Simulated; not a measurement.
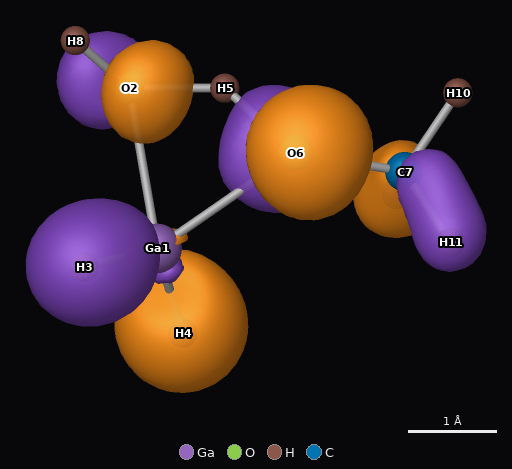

CH₇GaO₂. The HOMO at ±0.15 Å⁻³ᐟ² (orange and purple are the two phases), seen at a tilt.

A transition-state structure; geometry: PBE0-D4/def2-TZVP.

Theory: RKS PBE0-D4/def2-TZVPP.

Input

```
crystal:
  periodic: [false, false, false]
  atoms:
    - {symbol: Ga, position_ang: [-0.866529, -0.451561, -1.091804]}
    - {symbol: O, position_ang: [0.435412, -1.773928, -0.368115]}
    - {symbol: H, position_ang: [-0.650104, -0.295316, -2.629543]}
    - {symbol: H, position_ang: [-2.184113, -0.496099, -0.256772]}
    - {symbol: H, position_ang: [0.813177, -0.695642, -0.017830]}
    - {symbol: O, position_ang: [0.520201, 0.508025, -0.083528]}
    - {symbol: C, position_ang: [0.271817, 1.201013, 1.118064]}
    - {symbol: H, position_ang: [1.027485, -2.190793, -0.998463]}
    - {symbol: H, position_ang: [-0.421613, 0.659193, 1.772529]}
    - {symbol: H, position_ang: [1.212433, 1.352704, 1.654915]}
    - {symbol: H, position_ang: [-0.158166, 2.182404, 0.900446]}
basis:
  gaussian: {orbitals: def2-TZVPP}
hamiltonian: {xc: pbe0, dispersion: d4}
output: {orbitals: {seedname: orbitals}}
```

Command:

```sh
dft run in.yaml --threads 8 --pin off --events-out ev --progress --plain --max-ram 19148MiB
```

### Describe this orbital and give its energy.

By Hirshfeld shares it lies mainly on O6 (about 35 %), Ga1 (about 15 %), O2 (about 15 %), H4 (about 10 %), H3 (about 10 %) and C7 (about 5 %). Its energy is −7.97 eV.

The PBE0-D4/def2-TZVPP run behind this (11 atoms in its input) took 1.4 s on 8 threads of Intel Xeon Platinum 8488C. The host was shared with other jobs. The program was a development build.
